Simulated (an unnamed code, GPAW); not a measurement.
**A Fe chain with an S atom on top of one atom: relaxation, then transmission at several levels**

Aim: the conductance of a Fe chain with an S atom on top of one atom after relaxation, and whether geometry, basis or functional moves it most.

Program: GPAW 26.7.0 and the unnamed code. Level of theory: unnamed-code plane waves; relaxation of the junction with the lead ends held; PAW set soft_1, in the first sound run; inputs show where later runs differ. Results are calculated unless marked as measured.

## (1) Starting point

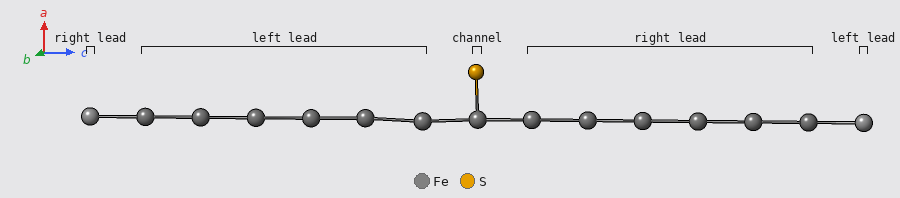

The cell as given, from the side, with the c axis across the page (iron grey, sulfur orange). Some periodic images of atoms are drawn too.

The cell holds 14 atoms: 13 Fe and 1 S. Cell: a = 9.000 Å, b = 9.000 Å, c = 29.380 Å, α = 90.0°, β = 90.0°, γ = 90.0°. Regions: left lead, 6 atoms (6 Fe); channel, 2 atoms (1 Fe and 1 S); right lead, 6 atoms (6 Fe). Vacuum lies along a and b. The structure is stacked along c, and the current runs across the ab planes.

## (2) Relaxing the atoms

Transmission follows bond lengths closely, so the atoms between the held lead ends are relaxed first, from a slightly shaken start that lets symmetry break.

File input.yaml:

```yaml
crystal:
  lattice:
    - [9.0, 0.0, 0.0]
    - [0.0, 9.0, 0.0]
    - [0.0, 0.0, 29.38]
  atoms:
    - { symbol: Fe, position: [0.5, 0.5, 0.0384615385], spin: 3.0 }
    - { symbol: Fe, position: [0.5, 0.5, 0.1153846154], spin: 3.0 }
    - { symbol: Fe, position: [0.5, 0.5, 0.1923076923], spin: 3.0 }
    - { symbol: Fe, position: [0.5, 0.5, 0.2692307692], spin: 3.0 }
    - { symbol: Fe, position: [0.5023183992, 0.4967350861, 0.3445471508], spin: 3.0 }
    - { symbol: Fe, position: [0.4902500981, 0.4988225595, 0.4243508574], spin: 3.0 }
    - { symbol: Fe, position: [0.5001102421, 0.5017061468, 0.5010448314], spin: 3.0 }
    - { symbol: S, position: [0.7151150698, 0.5088409557, 0.4991045865] }
    - { symbol: Fe, position: [0.5012451769, 0.5091319361, 0.5768064135], spin: 3.0 }
    - { symbol: Fe, position: [0.5003809817, 0.4982937349, 0.6541877398], spin: 3.0 }
    - { symbol: Fe, position: [0.5, 0.5, 0.7307692308], spin: 3.0 }
    - { symbol: Fe, position: [0.5, 0.5, 0.8076923077], spin: 3.0 }
    - { symbol: Fe, position: [0.5, 0.5, 0.8846153846], spin: 3.0 }
    - { symbol: Fe, position: [0.5, 0.5, 0.9615384615], spin: 3.0 }
magnetization:
  spin_polarized: true
kpoints:
  mp_grid: { grid: [1, 1, 3] }
hamiltonian:
  xc: pbe
  pseudopotentials: { kind: paw, paw: { folder: soft_1 } }
scf:
  occupations: { method: fermi_dirac, width: 0.1 }
relax:
  f_tol: 0.03
  max_steps: 80
  constraints: [{ sites: [0, 1, 2, 3, 10, 11, 12, 13] }]
```

Started as:

```console
dft run input.yaml --threads 4 --pin off --max-ram 8192MiB --backend cpu --events-out ev --progress --plain --runs-dir out
```

Numbers of over 12 decimals in the logs are rounded to 6 here.

What it wrote:

```text
Engine: dft, aarch64-unknown-linux-gnu
Pseudopotentials: kind: paw
Pseudopotential: Fe, paw, valence charge 16, recommended cutoff 420 eV (normal), soft_1/Fe.paw
Pseudopotential: S, paw, valence charge 6, recommended cutoff 420 eV (normal), soft_1/S.paw
Functional definition: PBE
  parameter kappa = 0.804
  parameter beta = 0.066725
  exchange = pbe_x(kappa = kappa, mu = beta*pi^2/3)
  correlation = pbe_c(beta = beta)
Crystal: 14 atoms, lattice volume = 2379.780 Å³
Basis set: ecut = 420 eV, 46463 PW (Γ), exchange–correlation on 128×128×400 points (8 copies of the dense FFT grid, shifted against one another)
Bands: 152, of which v1, the nominal top of the filled ones, is band 107 counted from 1 (106 counted from 0)
Symmetry: 1 space group operations
Space group: P1 (ITA 1), of the structure as read, at distance tolerance 1.3e-4 Å
Magnetic group: BNS 1.1 (UNI 1), of the structure as read, at distance tolerance 1.3e-4 Å
k-points: 2 of 3 (time reversal used)
Non-local potential: Fe, projectors of the file, l = 0: 3, l = 1: 2, l = 2: 3, l = 3: 1
Non-local potential: S, projectors of the file, l = 0: 2, l = 1: 2, l = 2: 1
PAW form: soft (Blöchl's): semilocal exchange-correlation on the pseudo side does not see the compensation charge
PAW one-centre angular grid: Fe, 590 points (default); XC on 64 Gauss nodes
PAW one-centre angular grid: S, 110 points (default); XC on 64 Gauss nodes
Initial density: superposition of atomic densities (neutral atoms: chi_scale 0, normalization atom)
Starting moments: Σ|m| = 39 μB on 13 of 14 sites
Initial wavefunctions: pseudopotential atomic-orbital guess
Functional: x = pbe(κ = 0.804, μ = 0.219515), c = pbe(β = 0.066725)
SCF iter   1: F=—  HF=-59095.387185 eV  |F-HF|=—  |Δ(HF+E_count)|=         —  Δρ=2.30e-2 (↑2.30e-2 ↓1.57e-2)  dr2=2.09e1  dr2_m=4.96e0  M=43.926 μB ∫|m|=44.009 μB  β_m=0.30  ethr=3.10e-3  ⟨swp⟩=9.8  Hψ=2792  notcnv=0  defer=13
Mixer restart at iter 1: flushing history
preconditioner: auto → LDOS  [metal: Δε(μ)=0.021 eV  Ē_g=4.135 eV  σ=0.100 eV  W_gap=0.05  n_scr=252 (ndim 8)  ℏωp=8.0 eV  f_vac=0.737  D(μ)=37.72/eV (n_scr^D=218)]
spin=Collinear: LDOS preconditioning applied to the charge; magnetization (m = ρ↑ − ρ↓) channel mixes plain (no charge-response kernel on spin).
SCF iter   2: F=—  HF=-59100.608833 eV  |F-HF|=—  |Δ(HF+E_count)|=    5.22e0  Δρ=1.21e-2 (↑1.21e-2 ↓1.21e-2)  dr2=6.47e0  dr2_m=2.35e0  M=43.977 μB ∫|m|=44.083 μB  β_m=0.51  ethr=3.10e-3  ⟨swp⟩=3.0  Hψ=1135  notcnv=0  defer=30
SCF iter   3: F=—  HF=-59107.019988 eV  |F-HF|=—  |Δ(HF+E_count)|=    6.41e0  Δρ=3.12e-3 (↑2.59e-3 ↓3.12e-3)  dr2=3.21e-1  dr2_m=1.30e-1  M=43.501 μB ∫|m|=43.701 μB  β_m=0.58  ethr=3.02e-3  ⟨swp⟩=3.0  Hψ=1050  notcnv=0  defer=30
SCF iter   4: F=—  HF=-59107.913681 eV  |F-HF|=—  |Δ(HF+E_count)|=   8.94e-1  Δρ=1.68e-3 (↑1.68e-3 ↓1.38e-3)  dr2=7.63e-2  dr2_m=2.77e-2  M=43.169 μB ∫|m|=43.429 μB  β_m=0.65  ethr=1.50e-4  ⟨swp⟩=4.5  Hψ=1202  notcnv=0  defer=25
SCF iter   5: F=—  HF=-59108.010003 eV  |F-HF|=—  |Δ(HF+E_count)|=         —  Δρ=1.36e-3 (↑1.03e-3 ↓1.36e-3)  dr2=2.30e-2  dr2_m=2.61e-2  M=42.836 μB ∫|m|=43.118 μB  β_m=0.65  ethr=3.57e-5  ⟨swp⟩=2.0  Hψ=995  notcnv=0  defer=25
SCF iter   6: F=—  HF=-59108.028891 eV  |F-HF|=—  |Δ(HF+E_count)|=   1.89e-2  Δρ=5.34e-4 (↑4.53e-4 ↓5.34e-4)  dr2=1.63e-3  dr2_m=4.56e-3  M=42.720 μB ∫|m|=43.014 μB  β_m=0.82  ethr=1.07e-5  ⟨swp⟩=2.0  Hψ=906  notcnv=0  defer=25
SCF iter   7: F=—  HF=-59108.033407 eV  |F-HF|=—  |Δ(HF+E_count)|=   4.52e-3  Δρ=3.00e-4 (↑8.67e-5 ↓3.00e-4)  dr2=1.29e-3  dr2_m=5.28e-4  M=42.674 μB ∫|m|=42.974 μB  β_m=0.91  ethr=7.61e-7  ⟨swp⟩=2.5  Hψ=1148  notcnv=0  defer=25
SCF iter   8: F=—  HF=-59108.034522 eV  |F-HF|=—  |Δ(HF+E_count)|=   1.12e-3  Δρ=2.10e-4 (↑9.88e-5 ↓2.10e-4)  dr2=7.13e-4  dr2_m=2.46e-4  M=42.660 μB ∫|m|=42.965 μB  β_m=0.96  ethr=6.03e-7  ⟨swp⟩=2.5  Hψ=1218  notcnv=0  defer=25
SCF iter   9: F=—  HF=-59108.036128 eV  |F-HF|=—  |Δ(HF+E_count)|=   1.61e-3  Δρ=1.98e-4 (↑1.19e-4 ↓1.98e-4)  dr2=1.09e-3  dr2_m=2.40e-4  M=42.661 μB ∫|m|=42.968 μB  β_m=0.97  ethr=3.33e-7  ⟨swp⟩=2.0  Hψ=1106  notcnv=0  defer=25
SCF iter  10: F=—  HF=-59108.037215 eV  |F-HF|=—  |Δ(HF+E_count)|=   1.09e-3  Δρ=1.64e-4 (↑5.72e-5 ↓1.64e-4)  dr2=2.78e-4  dr2_m=1.72e-4  M=42.651 μB ∫|m|=42.961 μB  β_m=0.98  ethr=3.33e-7  ⟨swp⟩=2.2  Hψ=1103  notcnv=0  defer=25
SCF iter  11: F=—  HF=-59108.037933 eV  |F-HF|=—  |Δ(HF+E_count)|=   7.18e-4  Δρ=1.61e-4 (↑4.08e-5 ↓1.61e-4)  dr2=2.63e-4  dr2_m=1.51e-4  M=42.653 μB ∫|m|=42.961 μB  β_m=0.99  ethr=1.30e-7  ⟨swp⟩=2.0  Hψ=1062  notcnv=0  defer=25
SCF iter  12: F=—  HF=-59108.038762 eV  |F-HF|=—  |Δ(HF+E_count)|=   8.29e-4  Δρ=1.56e-4 (↑2.72e-5 ↓1.56e-4)  dr2=1.48e-4  dr2_m=1.39e-4  M=42.652 μB ∫|m|=42.961 μB  β_m=1.00  ethr=1.23e-7  ⟨swp⟩=2.0  Hψ=1092  notcnv=0  defer=25
SCF iter  13: F=—  HF=-59108.039222 eV  |F-HF|=—  |Δ(HF+E_count)|=   4.60e-4  Δρ=1.59e-4 (↑1.58e-5 ↓1.59e-4)  dr2=1.30e-4  dr2_m=1.43e-4  M=42.651 μB ∫|m|=42.960 μB  β_m=1.00  ethr=6.92e-8  ⟨swp⟩=2.0  Hψ=957  notcnv=0  defer=25
SCF iter  14: F=—  HF=-59108.039584 eV  |F-HF|=—  |Δ(HF+E_count)|=   3.62e-4  Δρ=1.59e-4 (↑9.54e-6 ↓1.59e-4)  dr2=1.08e-4  dr2_m=1.45e-4  M=42.652 μB ∫|m|=42.960 μB  β_m=0.13  ethr=6.07e-8  ⟨swp⟩=2.2  Hψ=932  notcnv=0  defer=25
SCF iter  15: F=-59108.040389 eV  HF=-59108.040166 eV  |F-HF|=2.23e-4  |Δ(HF+E_count)|=   5.82e-4  Δρ=1.57e-4 (↑9.90e-6 ↓1.57e-4)  dr2=1.10e-4  dr2_m=1.42e-4  M=42.651 μB ∫|m|=42.959 μB  β_m=1.00  ethr=5.06e-8  ⟨swp⟩=2.2  Hψ=1025  notcnv=0  defer=25
SCF iter  16: F=-59108.041073 eV  HF=-59108.040846 eV  |F-HF|=2.27e-4  |Δ(HF+E_count)|=   6.79e-4  Δρ=1.60e-4 (↑1.25e-5 ↓1.60e-4)  dr2=1.13e-4  dr2_m=1.46e-4  M=42.650 μB ∫|m|=42.959 μB  β_m=0.56  ethr=5.06e-8  ⟨swp⟩=2.0  Hψ=1093  notcnv=0  defer=25
SCF iter  17: F=-59108.042048 eV  HF=-59108.041854 eV  |F-HF|=1.94e-4  |Δ(HF+E_count)|=   1.01e-3  Δρ=1.47e-4 (↑7.79e-6 ↓1.47e-4)  dr2=9.66e-5  dr2_m=1.25e-4  M=42.646 μB ∫|m|=42.955 μB  β_m=1.00  ethr=5.06e-8  ⟨swp⟩=2.0  Hψ=1094  notcnv=0  defer=25
SCF iter  18: F=-59108.043136 eV  HF=-59108.043042 eV  |F-HF|=9.38e-5  |Δ(HF+E_count)|=   1.19e-3  Δρ=1.10e-4 (↑1.47e-5 ↓1.10e-4)  dr2=7.67e-5  dr2_m=7.12e-5  M=42.643 μB ∫|m|=42.953 μB  β_m=0.66  ethr=4.51e-8  ⟨swp⟩=2.5  Hψ=1105  notcnv=0  defer=25
SCF iter  19: F=-59108.043653 eV  HF=-59108.043646 eV  |F-HF|=7.15e-6  |Δ(HF+E_count)|=   6.04e-4  Δρ=8.49e-5 (↑1.17e-5 ↓8.49e-5)  dr2=1.04e-4  dr2_m=4.22e-5  M=42.635 μB ∫|m|=42.946 μB  β_m=1.00  ethr=3.58e-8  ⟨swp⟩=3.0  Hψ=1396  notcnv=0  defer=20
[...]
relax step   9: F+E_penalty+E_count = -59109.52397807 eV  Δ(F+E_penalty+E_count) = -4.085e-3 eV  max|allowed force component| = 1.571e-1 eV/Å  Δτ_max = 0.1202 Å  (12 SCF iters, dr2 threshold 3.34e-6 eV, accepted)
relax step  10: F+E_penalty+E_count = -59109.52890133 eV  Δ(F+E_penalty+E_count) = -4.923e-3 eV  max|allowed force component| = 1.073e-1 eV/Å  Δτ_max = 0.0728 Å  (9 SCF iters, dr2 threshold 1.43e-5 eV, accepted)
relax step  11: F+E_penalty+E_count = -59109.52886102 eV  Δ(F+E_penalty+E_count) = +4.032e-5 eV  max|allowed force component| = 8.999e-2 eV/Å  Δτ_max = 0.1194 Å  (13 SCF iters, dr2 threshold 5.37e-6 eV, rejected (line search))
relax step  12: F+E_penalty+E_count = -59109.52891731 eV  Δ(F+E_penalty+E_count) = -1.598e-5 eV  max|allowed force component| = 1.069e-1 eV/Å  Δτ_max = 0.0000 Å  (19 SCF iters, accepted)
relax step  13: F+E_penalty+E_count = -59109.52887799 eV  Δ(F+E_penalty+E_count) = +3.933e-5 eV  max|allowed force component| = 9.015e-2 eV/Å  Δτ_max = 0.1185 Å  (13 SCF iters, dr2 threshold 5.33e-6 eV, rejected (line search))
relax step  14: F+E_penalty+E_count = -59109.53291615 eV  Δ(F+E_penalty+E_count) = -3.999e-3 eV  max|allowed force component| = 3.894e-2 eV/Å  Δτ_max = 0.0593 Å  (17 SCF iters, accepted)
SCF iter   1: F=—  HF=-59109.528196 eV  |F-HF|=—  |Δ(HF+E_count)|=         —  Δρ=7.47e-4 (↑2.60e-4 ↓7.47e-4)  dr2=5.34e-3  dr2_m=4.01e-3  M=42.683 μB ∫|m|=43.344 μB  β_m=0.65  ethr=3.06e-5  ⟨swp⟩=3.2  Hψ=1406  notcnv=0  defer=18
preconditioner: auto → LDOS  [metal: Δε(μ)=0.003 eV  Ē_g=4.170 eV  σ=0.100 eV  W_gap=0.01  n_scr=84 (ndim 8)  ℏωp=8.0 eV  f_vac=0.758  D(μ)=28.25/eV (n_scr^D=128)]
spin=Collinear: LDOS preconditioning applied to the charge; magnetization (m = ρ↑ − ρ↓) channel mixes plain (no charge-response kernel on spin).
SCF iter   2: F=—  HF=-59109.532242 eV  |F-HF|=—  |Δ(HF+E_count)|=   4.05e-3  Δρ=2.58e-4 (↑1.06e-4 ↓2.58e-4)  dr2=6.64e-4  dr2_m=5.78e-4  M=42.685 μB ∫|m|=43.346 μB  β_m=0.56  ethr=2.50e-6  ⟨swp⟩=2.0  Hψ=1214  notcnv=0  defer=21
SCF iter   3: F=—  HF=-59109.533141 eV  |F-HF|=—  |Δ(HF+E_count)|=   8.99e-4  Δρ=1.02e-4 (↑6.02e-5 ↓1.02e-4)  dr2=9.06e-5  dr2_m=1.07e-4  M=42.684 μB ∫|m|=43.345 μB  β_m=0.67  ethr=3.10e-7  ⟨swp⟩=2.0  Hψ=1045  notcnv=0  defer=21
SCF iter   4: F=—  HF=-59109.533366 eV  |F-HF|=—  |Δ(HF+E_count)|=   2.25e-4  Δρ=2.74e-5 (↑2.06e-5 ↓2.74e-5)  dr2=1.40e-5  dr2_m=8.90e-6  M=42.685 μB ∫|m|=43.346 μB  β_m=0.76  ethr=4.23e-8  ⟨swp⟩=2.0  Hψ=1102  notcnv=0  defer=21
SCF iter   5: F=—  HF=-59109.533387 eV  |F-HF|=—  |Δ(HF+E_count)|=   2.09e-5  Δρ=1.76e-5 (↑1.76e-5 ↓1.56e-5)  dr2=1.03e-5  dr2_m=2.72e-6  M=42.685 μB ∫|m|=43.346 μB  β_m=0.78  ethr=6.55e-9  ⟨swp⟩=2.0  Hψ=1102  notcnv=0  defer=21
SCF iter   6: F=—  HF=-59109.533388 eV  |F-HF|=—  |Δ(HF+E_count)|=   1.34e-6  Δρ=8.15e-6 (↑4.41e-6 ↓8.15e-6)  dr2=1.12e-6  dr2_m=4.48e-7  M=42.685 μB ∫|m|=43.346 μB  β_m=0.85  ethr=4.81e-9  ⟨swp⟩=2.0  Hψ=1061  notcnv=0  defer=21
SCF iter   7: F=—  HF=-59109.533389 eV  |F-HF|=—  |Δ(HF+E_count)|=   1.07e-6  Δρ=5.50e-6 (↑2.50e-6 ↓5.50e-6)  dr2=4.42e-7  dr2_m=1.99e-7  M=42.685 μB ∫|m|=43.346 μB  β_m=0.93  ethr=5.22e-10  ⟨swp⟩=2.0  Hψ=1100  notcnv=0  defer=21
SCF iter   8: F=—  HF=-59109.533390 eV  |F-HF|=—  |Δ(HF+E_count)|=   6.67e-7  Δρ=3.86e-6 (↑2.42e-6 ↓3.86e-6)  dr2=3.69e-7  dr2_m=8.74e-8  M=42.685 μB ∫|m|=43.346 μB  β_m=0.96  ethr=2.06e-10  ⟨swp⟩=2.0  Hψ=1102  notcnv=0  defer=21
SCF iter   9: F=—  HF=-59109.533390 eV  |F-HF|=—  |Δ(HF+E_count)|=   3.13e-7  Δρ=2.46e-6 (↑9.22e-7 ↓2.46e-6)  dr2=8.48e-8  dr2_m=3.64e-8  M=42.685 μB ∫|m|=43.346 μB  β_m=0.98  ethr=1.72e-10  ⟨swp⟩=2.0  Hψ=1096  notcnv=0  defer=21
SCF iter  10: F=—  HF=-59109.533390 eV  |F-HF|=—  |Δ(HF+E_count)|=   1.70e-7  Δρ=1.69e-6 (↑5.99e-7 ↓1.69e-6)  dr2=4.84e-8  dr2_m=1.63e-8  M=42.685 μB ∫|m|=43.346 μB  β_m=0.99  ethr=3.96e-11  ⟨swp⟩=2.0  Hψ=1102  notcnv=0  defer=21
SCF iter  11: F=—  HF=-59109.533391 eV  |F-HF|=—  |Δ(HF+E_count)|=   9.75e-8  Δρ=1.30e-6 (↑7.26e-7 ↓1.30e-6)  dr2=3.61e-8  dr2_m=1.13e-8  M=42.685 μB ∫|m|=43.346 μB  β_m=0.99  ethr=2.26e-11  ⟨swp⟩=2.0  Hψ=1102  notcnv=0  defer=21
SCF iter  12: F=-59109.533391 eV  HF=-59109.533391 eV  |F-HF|=6.70e-8  |Δ(HF+E_count)|=   4.74e-8  Δρ=1.58e-6 (↑5.05e-7 ↓1.58e-6)  dr2=7.92e-8  dr2_m=1.20e-8  M=42.685 μB ∫|m|=43.346 μB  ethr=1.69e-11  ⟨swp⟩=2.0  Hψ=1884  notcnv=0
SCF 15 converged in 12 iterations: F = -59109.533391 eV  dr2 = 7.92e-8
relax step  15: F+E_penalty+E_count = -59109.53339052 eV  Δ(F+E_penalty+E_count) = -4.744e-4 eV  max|allowed force component| = 5.829e-3 eV/Å  Δτ_max = 0.0258 Å  (12 SCF iters, accepted)
SCF converged after 12 iterations
Magnetization: 42.6852 μB (128.3426 up, 85.6574 down)
Absolute magnetization: 43.3471 μB (∫|ρ↑−ρ↓|, with the PAW one-centre terms)
Spin contamination: 0.4095 ħ² per cell (⟨S²⟩ above its minimum at these occupations)
Per-site moments (μB) at R_I (Å): [(2.958091, 0.932250), (2.950476, 0.932250), (2.956262, 0.932250), (3.036940, 0.932250), (3.040664, 0.934049), (2.762330, 0.927701), (2.822850, 0.911398), (0.052678, 0.911398), (2.753794, 0.928816), (3.035924, 0.937094), (3.027775, 0.932250), (2.956926, 0.932250), (2.950885, 0.932250), (2.956545, 0.932250)]
Free energy (F): -59109.533391 eV
Harris-Foulkes:  -59109.533391 eV  (|F-HF|=6.70e-8)
Internal energy: -59108.612029 eV  (E = F + TS)
E sigma→0 (E₀):  -59109.072710 eV
Entropy (-TS):   -0.921362 eV (-65.812 meV/atom)
Fermi energy:    -2.381542 eV
--- Per-component energies (eV) ---
  E_band       = -7173.644040
  E_kinetic    = 4347.173206
  E_local      = -83539.547959  (includes V_loc(G=0)·N_el)
  E_nonlocal   = 3916.911090
  E_hartree    = 37162.593578
  E_xc         = -1464.728098
  E_vxc        = -1843.878089  (∫ρ·V_xc dr)
  E_paw        = -18656.262048  (= ΣΔE_a)
  E_vpaw       = -4379.490468  (= ΣTr[D̂ρ^β])
  E_aug_tail   = -0.013475  (compensation charges beyond the density's cutoff)
  E_ewald      = -874.738324
  E_smearing   = -0.921362  (= −TS)
  E_closure    = -0.000000  (closes the sum)
  Σ components = -59109.533391   (vs F -59109.533391, Δ=0.00e0)
--- Forces (eV/Å), atoms counted from 1 ---
  atom   1  Fe    -0.00012309     0.00029369    -0.09787582
  atom   2  Fe     0.00665796     0.00246420    -0.16871831
  atom   3  Fe    -0.01462404    -0.00978507     0.82004591
  atom   4  Fe     0.00515272     0.00662693     0.10283826
  atom   5  Fe    -0.00037169     0.00154520    -0.00582909
  atom   6  Fe     0.00302039    -0.00063743     0.00394727
  atom   7  Fe     0.00574125    -0.00024646    -0.00081790
  atom   8  S     -0.00454873    -0.00329048    -0.00122187
  atom   9  Fe     0.00068205     0.00218719     0.00560307
  atom  10  Fe    -0.00049643     0.00091034     0.00224435
  atom  11  Fe     0.00835138     0.00777425    -0.15709958
  atom  12  Fe    -0.01749167    -0.01095259    -0.74244603
  atom  13  Fe     0.00641539     0.00260605     0.12947763
  atom  14  Fe     0.00169762     0.00062652     0.10981472
  max |Σ_I F_I| component: 1.22e-4 eV/Å
--- Relaxed structure (15 steps of the walk, 13 accepted, 0 SCFs on fresh bases) ---
  F+E_penalty+E_count = -59109.53339052 eV   max|allowed force component| = 5.829e-3 eV/Å
  atoms:
    - { symbol: Fe, position: [0.5, 0.5, 0.038462] }
    - { symbol: Fe, position: [0.5, 0.5, 0.115385] }
    - { symbol: Fe, position: [0.5, 0.5, 0.192308] }
    - { symbol: Fe, position: [0.5, 0.5, 0.269231] }
    - { symbol: Fe, position: [0.483710, 0.496202, 0.364484] }
    - { symbol: Fe, position: [0.579161, 0.527177, 0.435160] }
    - { symbol: Fe, position: [0.451548, 0.460170, 0.502853] }
    - { symbol: S, position: [0.696219, 0.479515, 0.501195] }
    - { symbol: Fe, position: [0.583646, 0.528363, 0.567982] }
    - { symbol: Fe, position: [0.479463, 0.494839, 0.637659] }
    - { symbol: Fe, position: [0.5, 0.5, 0.730769] }
    - { symbol: Fe, position: [0.5, 0.5, 0.807692] }
    - { symbol: Fe, position: [0.5, 0.5, 0.884615] }
    - { symbol: Fe, position: [0.5, 0.5, 0.961538] }
```

Wall time 23 min (4 threads of Arm Neoverse V1, shared host); peak memory 5.1 GiB.

Step by step:

```tsv
step	energy less that of the first step (eV)	largest force component (eV/Å)
1	0.0000	2.0617
2	-0.2501	1.1768
3	-0.6256	0.6213
4	-1.0984	0.6521
5	-1.3654	0.2964
6	-1.4153	0.2185
7	-1.4527	0.1289
8	-1.4761	0.0980
9	-1.4802	0.1571
10	-1.4851	0.1073
11	-1.4851	0.0900
12	-1.4851	0.1069
13	-1.4851	0.0901
14	-1.4891	0.0389
15	-1.4896	0.0058
```

Relaxation steps 11, 13 were tried and not accepted.

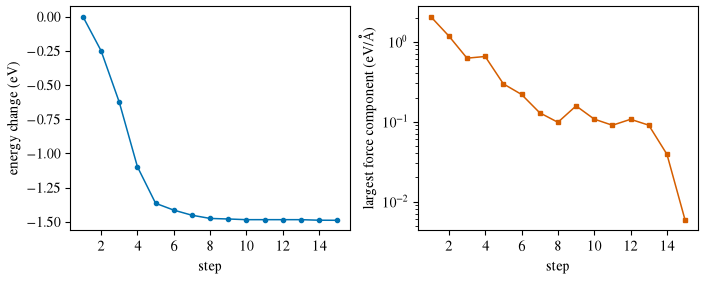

Energy and largest force along the relaxation.

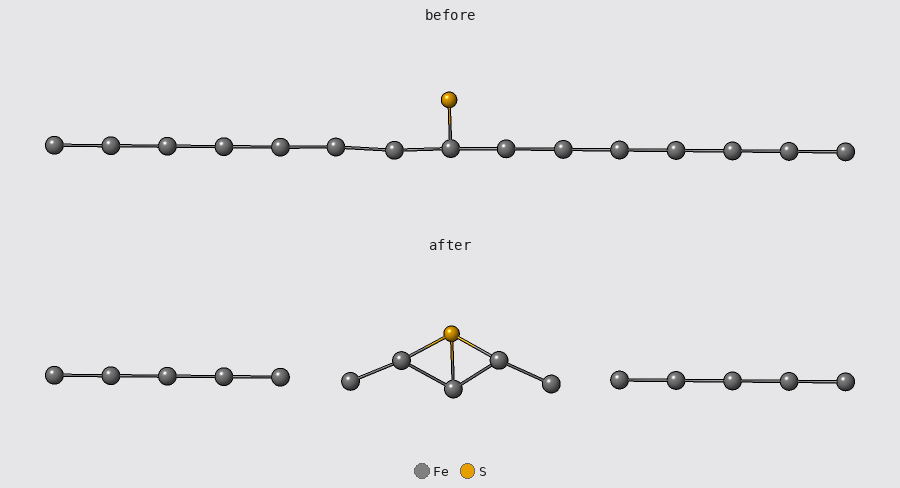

Before and after, at one scale.

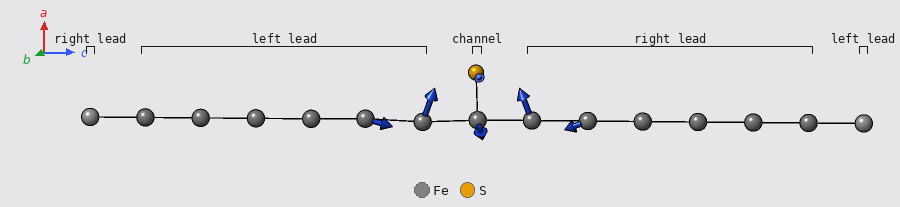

Displacements in the relaxation, exaggerated; the longest in the cell stands for 0.90 Å. Some periodic images of atoms are drawn too.

The atoms that moved most (Å):

```tsv
atom	dx	dy	dz	length
Fe6	0.800	0.255	0.318	0.898
Fe9	0.742	0.173	-0.259	0.804
Fe5	-0.167	-0.005	0.586	0.609
Fe7	-0.437	-0.374	0.053	0.578
Fe10	-0.188	-0.031	-0.486	0.522
S8	-0.170	-0.264	0.061	0.320
```

This step gave:

- free energy: -59109.5334 eV
- smearing term TS: 0.9214 eV
- magnetization: 42.69 μB
- absolute magnetization: 43.35 μB
- symmetry operations: 1

[end of part 1 of 4]

[Logs are printed without paths, hosts, clocks, repeated set-up lines and the standing remarks that a program may print on its own settings, such as how far it seeks lower states.]

[Hosts, paths, dates, database ids (printed as entryN), source tags and the programs' standing remarks are cut or masked in the printed files.]
